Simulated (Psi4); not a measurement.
# Energy and gradient calculation of SnS

SnS, computed with PBE/def2-TZVPP, RKS, core potentials def2 (Psi4 1.11).

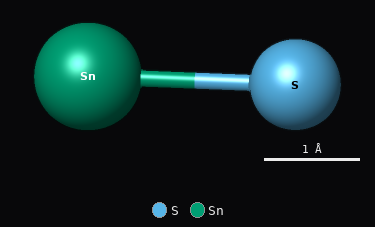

Fig. 1: The structure (ball-and-stick view, seen at a tilt). Sticks mark near contacts. Bond lengths as drawn: S–Sn 2.21 Å.

The input (ssn.inp):
```
memory 1600 MB

molecule system {
  0 1
  S      0.000000     0.000000     0.000000
  Sn     0.000000     0.000000     2.209026
  symmetry c1
}

set basis def2-TZVPP
set reference rks
set scf_type df
set guess sapgau

E, wfn = gradient('pbe', return_wfn=True)
```

Launch command:
```bash
psi4 -i ssn.inp -o ssn.out -n 1
```

What the program printed:
```
Psi4 1.11 release

gradient() will perform analytic gradient computation.

   => Loading Basis Set <=

    Name: DEF2-TZVPP
    Role: ORBITAL
    Keyword: BASIS

    !!!  WARNING: ECP capability is in beta. Please check occupations closely.  !!!

         ---------------------------------------------------------
                                   SCF
                              RKS Reference
                        1 Threads,   1525 MiB Core
         ---------------------------------------------------------

  ==> Geometry <==

    Molecular point group: c1
    Full point group: C_inf_v

    Geometry (in Angstrom), charge = 0, multiplicity = 1:

       Center              X                  Y                   Z               Mass
    ------------   -----------------  -----------------  -----------------  -----------------
         S            0.000000000000     0.000000000000    -1.743989129739    31.972071174400
         SN           0.000000000000     0.000000000000     0.465036870261   119.902201630000

  Running in c1 symmetry.

  Rotational constants: A = ************  B =      0.13686  C =      0.13686 [cm^-1]
  Rotational constants: A = ************  B =   4103.00293  C =   4103.00293 [MHz]
  Nuclear repulsion =   84.322401889267027

  Charge       = 0
  Multiplicity = 1
  Electrons    = 38
  Nalpha       = 19
  Nbeta        = 19

  ==> Algorithm <==

  SCF Algorithm Type is DF.
  DIIS enabled.
  MOM disabled.
  Fractional occupation disabled.
  Guess Type is SAPGAU.
  Energy threshold   = 1.00e-08
  Density threshold  = 1.00e-08
  Integral threshold = 1.00e-12

  ==> Primary Basis <==

  Basis Set: DEF2-TZVPP
    Blend: DEF2-TZVPP
    Number of shells: 30
    Number of basis functions: 92
    Number of Cartesian functions: 107
    Spherical Harmonics?: true
    Max angular momentum: 3

  Core potential: DEF2-TZVPP
    Number of shells: 4
    Number of ECP primitives: 18
    Number of ECP core electrons: 28
    Max angular momentum: 3

  ==> DFT Potential <==

   => LibXC <=

    Version 7.1.2

   => Composite Functional: PBE <=

    PBE GGA Exchange-Correlation Functional

    Deriv               =              1
    GGA                 =           TRUE
    Meta                =          FALSE

    Exchange Hybrid     =          FALSE
    MP2 Hybrid          =          FALSE

   => Exchange Functionals <=

    1.0000     XC_GGA_X_PBE

   => Correlation Functionals <=

    1.0000     XC_GGA_C_PBE

   => LibXC Density Thresholds  <==

    XC_GGA_C_PBE:  1.00E-12
    XC_GGA_X_PBE:  1.00E-15

   => Molecular Quadrature <=

    Radial Scheme          =       TREUTLER
    Pruning Scheme         =           NONE
    Nuclear Scheme         =       TREUTLER

    Blocking Scheme        =         OCTREE
    BS radius alpha        =              1
    Pruning alpha          =              1
    Radial Points          =             75
    Spherical Points       =            302
    Total Points           =          42765
    Total Blocks           =            413
    Max Points             =            255
    Max Functions          =             91
    Weights Tolerance      =       1.00E-15

   => Loading Basis Set <=

    Name: (DEF2-TZVPP AUX)
    Role: JKFIT
    Keyword: DF_BASIS_SCF

   => Loading Basis Set <=

    Name: SAP_HELFEM_LARGE
    Role: ORBITAL
    Keyword: SAPGAU_BASIS

  ==> Integral Setup <==

  DFHelper Memory: AOs need 0.025 GiB; user supplied 1.027 GiB.
  SCF_SUBTYPE=INCORE selected. In-core MEM_DF algorithm will be used.
  Using in-core AOs.

  ==> MemDFJK: Density-Fitted J/K Matrices <==

    J tasked:                   Yes
    K tasked:                    No
    wK tasked:                   No
    Memory [MiB]:              1051
    Algorithm:                 Core
    Schwarz Cutoff:           1E-12
    Mask sparsity (%):       1.5359
    Fitting Condition:        1E-10

   => Auxiliary Basis Set <=

  Basis Set: (DEF2-TZVPP AUX)
    Blend: DEF2-UNIVERSAL-JKFIT
    Number of shells: 84
    Number of basis functions: 346
    Number of Cartesian functions: 464
    Spherical Harmonics?: true
    Max angular momentum: 5

  Cached 100.0% of DFT collocation blocks in 0.091 [GiB].

  Minimum eigenvalue in the overlap matrix is 3.8933756279E-03.
  Reciprocal condition number of the overlap matrix is 9.6758464808E-04.
    Using symmetric orthogonalization.

  ==> Pre-Iterations <==

   -------------------------------------------------------
    Irrep   Nso     Nmo     Nalpha   Nbeta   Ndocc  Nsocc
   -------------------------------------------------------
     A         92      92      19      19      19       0
   -------------------------------------------------------
    Total      92      92      19      19      19       0
   -------------------------------------------------------

  ==> Iterations <==

                           Total Energy        Delta E     RMS |[F,P]|

   @DF-RKS iter   1:  -407.16344738653953   -4.07163e+02   7.38436e-02 ADIIS/DIIS
   @DF-RKS iter   2:  -394.04202275433494    1.31214e+01   9.71766e-02 ADIIS/DIIS
   @DF-RKS iter   3:  -595.35761763093569   -2.01316e+02   1.02756e-01 ADIIS
   @DF-RKS iter   4:  -592.58908960091787    2.76853e+00   8.55221e-02 ADIIS/DIIS
   @DF-RKS iter   5:  -610.97449017613440   -1.83854e+01   1.81726e-02 ADIIS/DIIS
   @DF-RKS iter   6:  -608.66498981075915    2.30950e+00   2.13730e-02 ADIIS/DIIS
   @DF-RKS iter   7:  -612.11224082993101   -3.44725e+00   6.75739e-03 ADIIS/DIIS
   @DF-RKS iter   8:  -612.12993368380535   -1.76929e-02   6.50291e-03 ADIIS/DIIS
   @DF-RKS iter   9:  -612.36568004516516   -2.35746e-01   1.89352e-03 ADIIS/DIIS
   @DF-RKS iter  10:  -612.36270025862291    2.97979e-03   1.82469e-03 ADIIS/DIIS
   @DF-RKS iter  11:  -612.38002231188239   -1.73221e-02   7.38240e-04 ADIIS/DIIS
   @DF-RKS iter  12:  -612.38375150928653   -3.72920e-03   5.50305e-05 DIIS
   @DF-RKS iter  13:  -612.38376635889779   -1.48496e-05   8.51859e-06 DIIS
   @DF-RKS iter  14:  -612.38376678349005   -4.24592e-07   1.07082e-06 DIIS
   @DF-RKS iter  15:  -612.38376678946270   -5.97265e-09   3.30165e-07 DIIS
   @DF-RKS iter  16:  -612.38376679027397   -8.11269e-10   1.24687e-08 DIIS
   @DF-RKS iter  17:  -612.38376679027567   -1.70530e-12   1.21507e-09 DIIS
  Energy and wave function converged.

  ==> Post-Iterations <==

   Electrons on quadrature grid:
      Ntotal   =   38.0000003537 ; deviation = 3.537e-07

    Orbital Energies [Eh]
    ---------------------

    Doubly Occupied:

       1A    -88.022469     2A     -7.648246     3A     -5.665640
       4A     -5.665640     5A     -5.665604     6A     -4.910950
       7A     -3.294179     8A     -3.294179     9A     -3.284159
      10A     -0.957147    11A     -0.957144    12A     -0.953509
      13A     -0.949491    14A     -0.949491    15A     -0.605942
      16A     -0.394623    17A     -0.234870    18A     -0.232561
      19A     -0.232561

    Virtual:

      20A     -0.115422    21A     -0.115422    22A     -0.009463
      23A      0.080369    24A      0.080369    25A      0.108532
      26A      0.120174    27A      0.137129    28A      0.137129
      29A      0.173665    30A      0.173665    31A      0.178894
      32A      0.289995    33A      0.289995    34A      0.336297
      35A      0.338750    36A      0.338752    37A      0.433126
      38A      0.434391    39A      0.434391    40A      0.644442
      41A      0.644442    42A      0.675010    43A      0.675010
      44A      0.698748    45A      0.698748    46A      0.707835
      47A      0.796664    48A      0.882585    49A      0.882585
      50A      0.921488    51A      1.030720    52A      1.030720
      53A      1.034771    54A      1.034771    55A      1.218219
      56A      1.410186    57A      1.410189    58A      1.479848
      59A      1.479848    60A      1.537596    61A      1.610892
      62A      1.610892    63A      1.648385    64A      1.648386
      65A      1.772382    66A      1.773184    67A      1.773184
      68A      1.958525    69A      1.958525    70A      2.160179
      71A      2.163393    72A      2.163393    73A      2.210431
      74A      2.210436    75A      2.302414    76A      2.302414
      77A      2.555486    78A      3.210420    79A      6.564768
      80A      6.564951    81A      6.643523    82A      6.643523
      83A      6.680376    84A      8.694928    85A      8.694928
      86A      8.979015    87A     18.208737    88A     35.890834
      89A     36.580032    90A     36.580032    91A     36.876553
      92A    113.366210

    Final Occupation by Irrep:
              A
    DOCC [    19 ]
    NA   [    19 ]
    NB   [    19 ]

  @DF-RKS Final Energy:  -612.38376679027567

   => Energetics <=

    Nuclear Repulsion Energy =             84.3224018892670273
    One-Electron Energy =               -1094.9482569318697642
    Two-Electron Energy =                 441.7940863043746162
    DFT Exchange-Correlation Energy =     -43.5519980520474306
    Empirical Dispersion Energy =           0.0000000000000000
    VV10 Nonlocal Energy =                  0.0000000000000000
    Total Energy =                       -612.3837667902756721

Computation Completed

Properties will be evaluated at   0.000000,   0.000000,   0.000000 [a0]

Properties computed using the SCF density matrix

 Multipole Moments:

 ------------------------------------------------------------------------------------
     Multipole            Electronic (a.u.)      Nuclear  (a.u.)        Total (a.u.)
 ------------------------------------------------------------------------------------

 L = 1.  Multiply by 2.5417464519 to convert [e a0] to [Debye]
 Dipole X            :          0.0000000            0.0000000            0.0000000
 Dipole Y            :         -0.0000000            0.0000000           -0.0000000
 Dipole Z            :         34.6175581          -33.3971580            1.2204000
 Magnitude           :                                                    1.2204000

 ------------------------------------------------------------------------------------

	total time  =          2 seconds =       0.03 minutes

         ------------------------------------------------------------
                                   SCF GRAD
         ------------------------------------------------------------

  ==> Geometry <==

    Molecular point group: c1
    Full point group: C_inf_v

    Geometry (in Angstrom), charge = 0, multiplicity = 1:

       Center              X                  Y                   Z               Mass
    ------------   -----------------  -----------------  -----------------  -----------------
         S            0.000000000000     0.000000000000    -1.743989129739    31.972071174400
         SN           0.000000000000     0.000000000000     0.465036870261   119.902201630000

  Nuclear repulsion =   84.322401889267027

  ==> Basis Set <==

  Basis Set: DEF2-TZVPP
    Blend: DEF2-TZVPP
    Number of shells: 30
    Number of basis functions: 92
    Number of Cartesian functions: 107
    Spherical Harmonics?: true
    Max angular momentum: 3

  Core potential: DEF2-TZVPP
    Number of shells: 4
    Number of ECP primitives: 18
    Number of ECP core electrons: 28
    Max angular momentum: 3

  ==> DFJKGrad: Density-Fitted SCF Gradients <==

    Gradient:                    1
    J tasked:                  Yes
    K tasked:                   No
    wK tasked:                  No
    Integrals threads:           1
    Memory [MiB]:             1144
    Schwarz Cutoff:          1E-12
    Fitting Condition:       1E-10

   => Auxiliary Basis Set <=

  Basis Set: (DEF2-TZVPP AUX)
    Blend: DEF2-UNIVERSAL-JKFIT
    Number of shells: 84
    Number of basis functions: 346
    Number of Cartesian functions: 464
    Spherical Harmonics?: true
    Max angular momentum: 5

  ==> DFT Potential <==

   => LibXC <=

    Version 7.1.2

   => Composite Functional: PBE <=

    PBE GGA Exchange-Correlation Functional

    Deriv               =              1
    GGA                 =           TRUE
    Meta                =          FALSE

    Exchange Hybrid     =          FALSE
    MP2 Hybrid          =          FALSE

   => Exchange Functionals <=

    1.0000     XC_GGA_X_PBE

   => Correlation Functionals <=

    1.0000     XC_GGA_C_PBE

   => LibXC Density Thresholds  <==

    XC_GGA_C_PBE:  1.00E-12
    XC_GGA_X_PBE:  1.00E-15

   => Molecular Quadrature <=

    Radial Scheme          =       TREUTLER
    Pruning Scheme         =           NONE
    Nuclear Scheme         =       TREUTLER

    Blocking Scheme        =         OCTREE
    BS radius alpha        =              1
    Pruning alpha          =              1
    Radial Points          =             75
    Spherical Points       =            302
    Total Points           =          42765
    Total Blocks           =            413
    Max Points             =            255
    Max Functions          =             91
    Weights Tolerance      =       1.00E-15

  -Total Gradient:
     Atom            X                  Y                   Z
    ------   -----------------  -----------------  -----------------
       1       -0.000000000008    -0.000000000000     0.009725876061
       2        0.000000000008     0.000000000000    -0.009708408082

	total time  =          1 seconds =       0.02 minutes

    Psi4 run time: 0:00:02.85
```

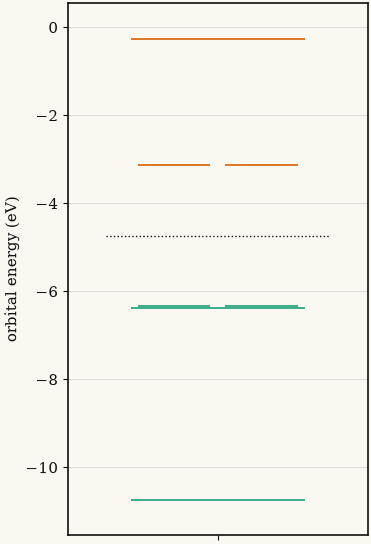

Fig. 2: Orbital energies near the frontier; the dotted line parts filled from empty levels, and levels within 0.02 eV of each other stand side by side. Highest filled −6.33 eV, lowest empty −3.14 eV, 3.19 eV apart.

Summary:

| quantity | value |
| --- | --- |
| outcome | converged |
| total energy | −612.383767 hartree |
| basis functions | 92 |
| largest force | 0.500 eV/Å |
| HOMO | −6.33 eV |
| LUMO | −3.14 eV |
| dipole moment | 3.10 D |
| hardware | 1 thread of Intel Xeon (Granite Rapids), 16 GiB of memory available, shared host |
| wall time | 3.9 s |
| peak memory | 0.38 GiB |
